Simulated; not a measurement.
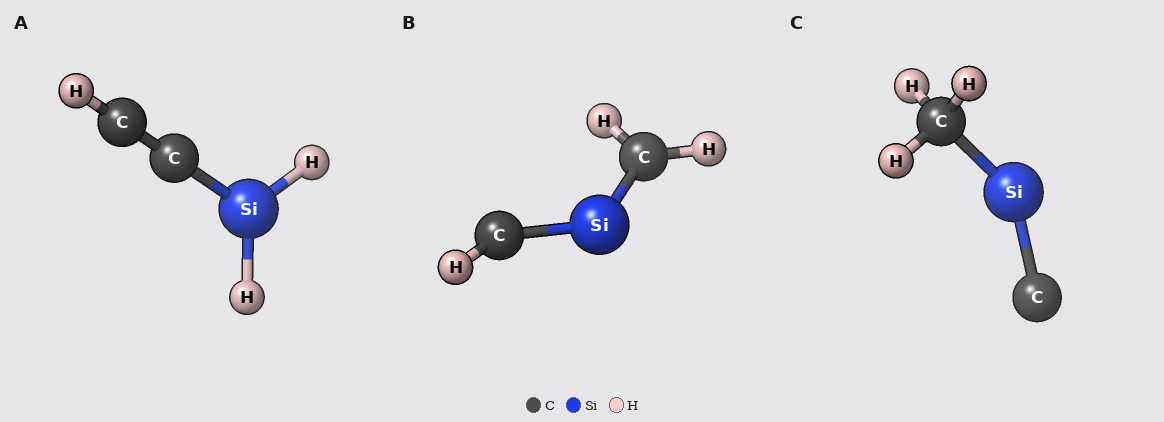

3 stationary structures of one formula. The species has charge +1 and is a spin singlet. Geometries: PBE-D4/def2-SVP. Electronic energies: PBE-D4/def2-SVP, without zero-point energy. No frequency run is at hand to confirm each as a minimum.

Question: Which is lowest in energy, and by how much?

Answer: A is lowest (C2v); B lies 63.1 kcal/mol above it, C lies 106.9 kcal/mol above it (Cs).

Cost: 3 timed runs behind this (inputs of 6 atoms) took 17 to 51 s of wall time each, on 2 threads of Arm Neoverse N1. The hosts were shared, so the times are rough. The program was a development build.
